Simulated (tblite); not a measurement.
Geometry relaxation of C2H10B2Si2 (part 1 of 4)

The run: geometry relaxation of C2H10B2Si2. Method and program: GFN2-xTB geometry optimisation, gas phase (tblite 0.8.0).

It belongs to a series of runs on one base structure; here: H on Si replaced by BH2.

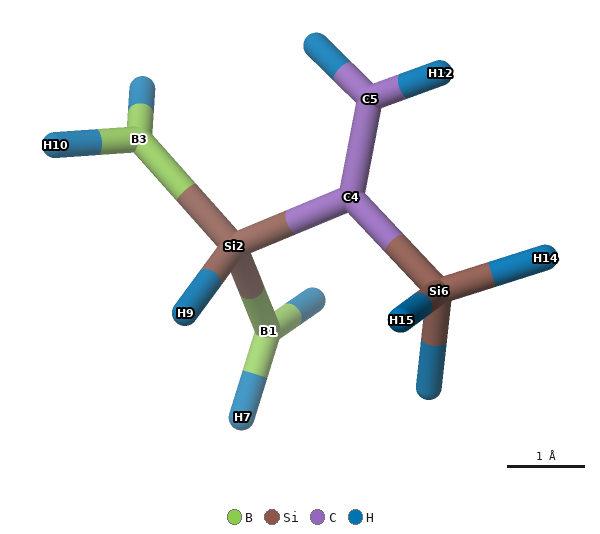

**Figure 1.** The structure as given in the input (stick view, seen at a tilt; atoms are numbered from 1 in the order of the input).

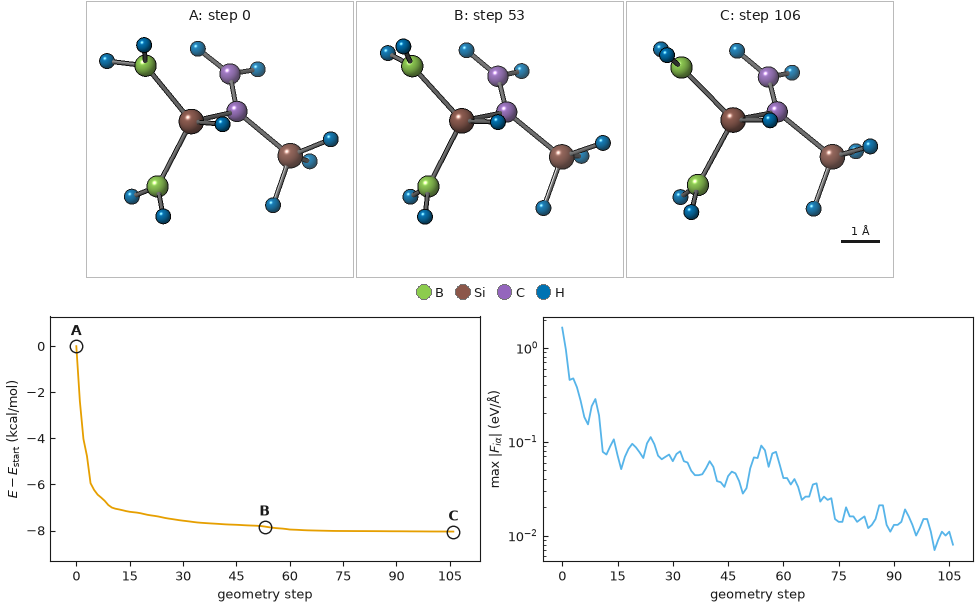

**Figure 2.** Frames of the relaxation (ball-and-stick view, seen at a tilt) above the curves, on which the letters mark them (steps are counted from 0).

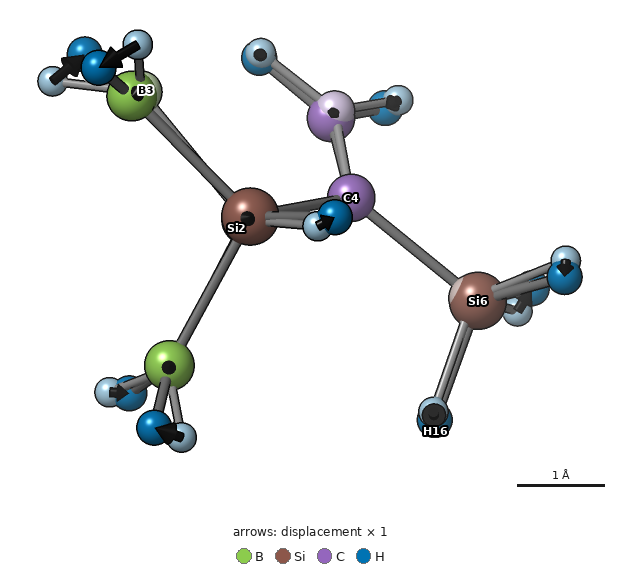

**Figure 3.** Start (faint) and end (solid) with the displacements as black arrows, at true length (ball-and-stick view, seen at a tilt). The two geometries are laid on each other by the best rigid fit. H10 moves most after the best rigid fit: 0.54 Å. By element the largest moves are H 0.54 Å, B 0.17 Å, Si 0.16 Å, C 0.11 Å. Distances before and after: Si2–C4 1.853 → 1.920 Å, C4–Si6 1.839 → 1.888 Å, Si2–B3 1.920 → 1.957 Å, Si6–H15 1.493 → 1.465 Å. Among the angles that change: H12–C5–H13 122.4° → 114.8°, B1–Si2–B3 113.6° → 107.4°, H15–Si6–H16 103.7° → 109.3°. The energy falls by 8.05 kcal/mol in 106 geometry steps. The largest force component goes from 1.6 to 0.008 eV/Å. (Atoms are counted from 1 in the order of the input.)

The input and output of the run follow.

### Input file
```
{"job": {"kind": "relax", "xc": "GFN2-xTB", "basis": "xTB"}, "charge": 0, "multiplicity": 1}
B     -1.501300     0.430200     1.657000
Si    -0.846300     0.467300    -0.171800
B     -2.083100    -0.264200    -1.444900
C      0.830300    -0.314400    -0.284100
C      1.003100    -1.412600    -0.995300
Si     2.207400     0.468800     0.649900
H     -1.717400     1.472200     2.179600
H     -1.701200    -0.563400     2.243400
H     -0.639700     1.890000    -0.530200
H     -2.602100     0.484100    -2.216900
H     -2.731900    -1.252800    -1.251900
H      2.004800    -1.838800    -1.036200
H      0.162500    -1.849500    -1.526800
H      3.264400    -0.448900     1.038700
H      2.737300     1.604100    -0.162700
H      1.605400     1.136800     1.840800
```

The first line tells a small driver script what to run in tblite; the rest is the geometry in Å.

Launched with:
```bash
OMP_NUM_THREADS=1 python <driver script> task.json out
```

### Output
```
step      E/eV     max force
  0    -413.14661    1.674
  1    -413.25031    0.967
  2    -413.32118    0.565
  3    -413.35362    0.519
  4    -413.40448    0.520
  5    -413.41712    0.326
  6    -413.42605    0.206
  7    -413.43163    0.183
  8    -413.43778    0.240
  9    -413.44559    0.286
 10    -413.45035    0.192
 11    -413.45252    0.105
 12    -413.45385    0.081
 13    -413.45536    0.107
 14    -413.45701    0.112
 15    -413.45828    0.076
 16    -413.45907    0.065
 17    -413.45980    0.072
 18    -413.46092    0.089
 19    -413.46246    0.101
 20    -413.46398    0.092
 21    -413.46509    0.082
 22    -413.46600    0.087
 23    -413.46710    0.109
 24    -413.46854    0.117
 25    -413.46997    0.100
 26    -413.47111    0.079
 27    -413.47208    0.088
 28    -413.47312    0.092
 29    -413.47416    0.083
 30    -413.47504    0.070
 31    -413.47582    0.084
 32    -413.47667    0.086
 33    -413.47758    0.067
 34    -413.47837    0.068
 35    -413.47895    0.053
 36    -413.47942    0.058
 37    -413.47986    0.062
 38    -413.48028    0.052
 39    -413.48067    0.062
 40    -413.48108    0.071
 41    -413.48155    0.063
 42    -413.48198    0.052
 43    -413.48229    0.038
 44    -413.48252    0.048
 45    -413.48277    0.060
 46    -413.48309    0.062
 47    -413.48349    0.069
 48    -413.48385    0.043
 49    -413.48413    0.035
 50    -413.48436    0.038
 51    -413.48469    0.056
 52    -413.48522    0.081
 53    -413.48610    0.093
 54    -413.48718    0.099
 55    -413.48818    0.090
 56    -413.48890    0.057
 57    -413.48945    0.088
 58    -413.48994    0.106
 59    -413.49071    0.077
 60    -413.49165    0.045
 61    -413.49194    0.047
 62    -413.49219    0.040
 63    -413.49256    0.049
 64    -413.49293    0.042
 65    -413.49319    0.031
 66    -413.49337    0.030
 67    -413.49353    0.034
 68    -413.49369    0.035
 69    -413.49384    0.038
 70    -413.49398    0.028
 71    -413.49413    0.029
 72    -413.49427    0.027
 73    -413.49436    0.026
 74    -413.49441    0.018
 75    -413.49444    0.015
 76    -413.49447    0.016
 77    -413.49451    0.022
 78    -413.49456    0.018
 79    -413.49459    0.017
 80    -413.49461    0.015
 81    -413.49463    0.016
 82    -413.49466    0.018
 83    -413.49469    0.014
 84    -413.49472    0.014
 85    -413.49476    0.015
 86    -413.49480    0.022
 87    -413.49485    0.023
 88    -413.49491    0.014
 89    -413.49494    0.014
 90    -413.49496    0.014
 91    -413.49498    0.015
 92    -413.49502    0.018
 93    -413.49507    0.022
 94    -413.49513    0.019
 95    -413.49517    0.014
 96    -413.49520    0.012
 97    -413.49523    0.015
 98    -413.49528    0.018
 99    -413.49533    0.017
100    -413.49537    0.014
101    -413.49539    0.010
102    -413.49540    0.012
103    -413.49542    0.013
104    -413.49545    0.012
105    -413.49548    0.011
106    -413.49550    0.009
```

### Trajectory as extended XYZ (Å, eV, eV/Å), 50 of the 107 frames kept, from step=0 to step=106
```
16
Properties=species:S:1:pos:R:3:forces:R:3 step=0 energy=-413.14661
B    -1.5013    0.4302    1.6570   -0.0920   0.2880   0.3820
Si   -0.8463    0.4673   -0.1718   -0.7720   0.7020   0.0860
B    -2.0831   -0.2642   -1.4449   -1.6430  -0.1080  -0.3030
C     0.8303   -0.3144   -0.2841    0.1460  -0.2590  -0.0210
C     1.0031   -1.4126   -0.9953    0.3200  -0.3430  -0.2090
Si    2.2074    0.4688    0.6499    0.5590   1.4730   0.5540
H    -1.7174    1.4722    2.1796   -0.0330  -0.4390  -0.0010
H    -1.7012   -0.5634    2.2434    0.0020   0.0990   0.0480
H    -0.6397    1.8900   -0.5302    0.2630   0.2060  -0.0900
H    -2.6021    0.4841   -2.2169    0.3550  -0.4040   0.1040
H    -2.7319   -1.2528   -1.2519    0.5670   0.2630  -0.2040
H     2.0048   -1.8388   -1.0362   -0.4720  -0.3640  -0.2980
H     0.1625   -1.8495   -1.5268    0.4970  -0.2410  -0.0600
H     3.2644   -0.4489    1.0387    0.1200  -0.1420   0.0100
H     2.7373    1.6041   -0.1627   -0.0140  -0.4140   0.1710
H     1.6054    1.1368    1.8408    0.1960  -0.3170  -0.1690
16
Properties=species:S:1:pos:R:3:forces:R:3 step=2 energy=-413.32118
B    -1.5042    0.4380    1.6701    0.0130  -0.0750  -0.0290
Si   -0.8773    0.4898   -0.1718   -0.1730   0.0150  -0.0930
B    -2.1414   -0.2622   -1.4479   -0.2180   0.3250   0.4070
C     0.8368   -0.3203   -0.2817   -0.0520   0.2220   0.1750
C     1.0113   -1.4191   -0.9998    0.0450   0.1470   0.1020
Si    2.2261    0.5170    0.6681    0.0160  -0.1780  -0.0090
H    -1.7204    1.4580    2.1836   -0.1230   0.0420   0.2750
H    -1.7010   -0.5589    2.2460    0.0040   0.0290   0.0870
H    -0.6273    1.9014   -0.5350    0.2110   0.2190  -0.1010
H    -2.5918    0.4709   -2.2198   -0.1340   0.0550  -0.4550
H    -2.7127   -1.2500   -1.2605   -0.0060  -0.4300  -0.1030
H     1.9913   -1.8589   -1.0502    0.0000  -0.4020  -0.2260
H     0.1833   -1.8621   -1.5311    0.2260  -0.2490  -0.1270
H     3.2676   -0.4521    1.0385   -0.0420   0.1090  -0.0280
H     2.7399    1.5917   -0.1586    0.2390   0.1630  -0.1630
H     1.6122    1.1259    1.8387   -0.0070   0.0080   0.2870
16
Properties=species:S:1:pos:R:3:forces:R:3 step=4 energy=-413.40448
B    -1.5058    0.4400    1.6778   -0.0110   0.0380  -0.0530
Si   -0.9098    0.5100   -0.1774    0.3450   0.0200   0.0390
B    -2.2043   -0.2367   -1.4203    0.0070   0.1090   0.1130
C     0.8363   -0.3125   -0.2705   -0.1680   0.1420   0.0040
C     1.0200   -1.4105   -0.9937    0.0080  -0.1090  -0.0330
Si    2.2397    0.5387    0.6800   -0.2770  -0.3800  -0.2230
H    -1.7324    1.4500    2.2088   -0.0930   0.0580   0.2400
H    -1.7004   -0.5542    2.2553    0.0220  -0.0460   0.0660
H    -0.6016    1.9254   -0.5463    0.0970  -0.0220  -0.0330
H    -2.5953    0.4643   -2.2579   -0.2130  -0.0280  -0.2760
H    -2.6978   -1.2804   -1.2757   -0.0220  -0.1570  -0.0850
H     1.9806   -1.9036   -1.0772   -0.0110   0.0180   0.0380
H     0.2171   -1.8893   -1.5430    0.0870   0.0430   0.0380
H     3.2676   -0.4461    1.0365    0.0140   0.0960  -0.0020
H     2.7614    1.5954   -0.1684    0.1980   0.1540  -0.0870
H     1.6171    1.1186    1.8606    0.0180   0.0640   0.2540
16
Properties=species:S:1:pos:R:3:forces:R:3 step=6 energy=-413.42605
B    -1.5072    0.4432    1.6792   -0.0230   0.0750   0.0740
Si   -0.9054    0.5182   -0.1771    0.0830   0.0410   0.0230
B    -2.2248   -0.2248   -1.4091    0.0020  -0.0030  -0.1080
C     0.8295   -0.3097   -0.2712   -0.0570  -0.0150  -0.0820
C     1.0227   -1.4093   -0.9908   -0.0040  -0.1830  -0.0950
Si    2.2319    0.5323    0.6745   -0.1270   0.0510  -0.0680
H    -1.7405    1.4490    2.2274   -0.0640  -0.0390   0.1330
H    -1.6990   -0.5542    2.2606    0.0400   0.0200  -0.0100
H    -0.5889    1.9315   -0.5513    0.0860  -0.0450  -0.0220
H    -2.6058    0.4591   -2.2803   -0.1370  -0.1530  -0.0140
H    -2.6931   -1.2944   -1.2845    0.0520   0.1070  -0.0640
H     1.9771   -1.9158   -1.0830    0.0170   0.1320   0.1270
H     0.2302   -1.8957   -1.5453   -0.0380   0.0660   0.0230
H     3.2685   -0.4401    1.0357    0.0100   0.0580  -0.0110
H     2.7763    1.6015   -0.1736    0.0490  -0.0710   0.0880
H     1.6208    1.1182    1.8773    0.1120  -0.0400   0.0050
16
Properties=species:S:1:pos:R:3:forces:R:3 step=9 energy=-413.44559
B    -1.5099    0.4545    1.6885    0.0280   0.0100   0.0070
Si   -0.8970    0.5268   -0.1746   -0.2850  -0.0010  -0.0250
B    -2.2302   -0.2157   -1.4145    0.0790   0.0000  -0.0470
C     0.8193   -0.3159   -0.2869    0.0410   0.0630   0.0610
C     1.0211   -1.4209   -0.9941   -0.0280   0.0360  -0.0050
Si    2.2120    0.5304    0.6625    0.1420   0.0500   0.0930
H    -1.7560    1.4445    2.2604   -0.0450  -0.0190   0.0530
H    -1.6917   -0.5512    2.2622    0.0400   0.0290  -0.0360
H    -0.5668    1.9297   -0.5582    0.0860   0.0160  -0.0220
H    -2.6352    0.4353   -2.2990   -0.0610  -0.0390   0.0200
H    -2.6838   -1.2906   -1.2988    0.0540   0.0360   0.0080
H     1.9825   -1.9068   -1.0679    0.0650  -0.0120   0.0450
H     0.2281   -1.8947   -1.5475   -0.0870  -0.1080  -0.0850
H     3.2676   -0.4253    1.0322   -0.0620   0.0450  -0.0470
H     2.7932    1.5963   -0.1647   -0.0200  -0.0540   0.0520
H     1.6392    1.1124    1.8889    0.0530  -0.0530  -0.0720
16
Properties=species:S:1:pos:R:3:forces:R:3 step=11 energy=-413.45252
B    -1.5101    0.4613    1.6944    0.0060   0.0090  -0.0240
Si   -0.9095    0.5332   -0.1750   -0.0700   0.0140  -0.0230
B    -2.2341   -0.2102   -1.4190    0.0600  -0.0240  -0.0490
C     0.8158   -0.3157   -0.2909   -0.0440   0.0630   0.0720
C     1.0192   -1.4240   -0.9956   -0.0370   0.0780   0.0190
Si    2.2104    0.5344    0.6623    0.0400  -0.0720   0.0050
H    -1.7668    1.4403    2.2809   -0.0200   0.0020   0.0170
H    -1.6857   -0.5480    2.2615    0.0450  -0.0080  -0.0260
H    -0.5496    1.9309   -0.5633    0.0360  -0.0150  -0.0030
H    -2.6528    0.4210   -2.3091   -0.0390   0.0370   0.0010
H    -2.6746   -1.2884   -1.3063    0.0390  -0.0360   0.0390
H     1.9867   -1.9056   -1.0598   -0.0410   0.0060   0.0160
H     0.2258   -1.9014   -1.5533    0.0290  -0.0530  -0.0070
H     3.2646   -0.4161    1.0279    0.0090  -0.0410  -0.0240
H     2.8018    1.5911   -0.1583   -0.0010   0.0400  -0.0170
H     1.6513    1.1061    1.8922   -0.0120   0.0000   0.0020
16
Properties=species:S:1:pos:R:3:forces:R:3 step=13 energy=-413.45536
B    -1.5100    0.4641    1.6947   -0.0290   0.0160  -0.0060
Si   -0.9192    0.5364   -0.1768    0.0830   0.0360  -0.0060
B    -2.2310   -0.2109   -1.4249   -0.0100  -0.0290  -0.0510
C     0.8117   -0.3117   -0.2870   -0.0690  -0.0170   0.0060
C     1.0159   -1.4195   -0.9948   -0.0230   0.0250   0.0230
Si    2.2136    0.5321    0.6632   -0.0430  -0.0040  -0.0380
H    -1.7713    1.4389    2.2877   -0.0040  -0.0040  -0.0020
H    -1.6804   -0.5475    2.2591    0.0490  -0.0150  -0.0220
H    -0.5419    1.9301   -0.5651    0.0070  -0.0120  -0.0010
H    -2.6606    0.4192   -2.3111   -0.0230   0.0270   0.0010
H    -2.6685   -1.2897   -1.3054    0.0430  -0.0400   0.0210
H     1.9846   -1.9041   -1.0558   -0.0860   0.0540   0.0210
H     0.2270   -1.9072   -1.5554    0.0640   0.0300   0.0500
H     3.2646   -0.4170    1.0248    0.0580  -0.0890  -0.0080
H     2.8036    1.5917   -0.1570   -0.0070   0.0210  -0.0070
H     1.6543    1.1039    1.8924   -0.0110   0.0050   0.0160
16
Properties=species:S:1:pos:R:3:forces:R:3 step=15 energy=-413.45828
B    -1.5117    0.4684    1.6943   -0.0370   0.0040  -0.0070
Si   -0.9250    0.5418   -0.1794    0.0720   0.0240  -0.0010
B    -2.2256   -0.2137   -1.4355   -0.0550   0.0020   0.0090
C     0.8024   -0.3077   -0.2819   -0.0070  -0.0380  -0.0150
C     1.0100   -1.4127   -0.9921   -0.0050  -0.0340   0.0290
Si    2.2142    0.5279    0.6615   -0.0290   0.0400  -0.0060
H    -1.7771    1.4372    2.2957    0.0030  -0.0070  -0.0200
H    -1.6701   -0.5479    2.2542    0.0460  -0.0100  -0.0200
H    -0.5323    1.9282   -0.5674   -0.0080   0.0350  -0.0120
H    -2.6724    0.4188   -2.3129    0.0020  -0.0070   0.0080
H    -2.6584   -1.2936   -1.3029    0.0510  -0.0280  -0.0160
H     1.9775   -1.8974   -1.0484   -0.0230   0.0500   0.0230
H     0.2308   -1.9115   -1.5546   -0.0040   0.0610   0.0420
H     3.2678   -0.4237    1.0201    0.0150  -0.0580  -0.0250
H     2.8049    1.5935   -0.1554   -0.0250  -0.0230   0.0120
H     1.6575    1.1015    1.8932    0.0050  -0.0100  -0.0020
```

The GFN2-xTB geometry optimisation behind this (16 atoms in its input) needed 0.73 s on one thread of Arm Neoverse V1, with a peak memory of 0.18 GiB. The host was shared with other jobs, which can slow a run.
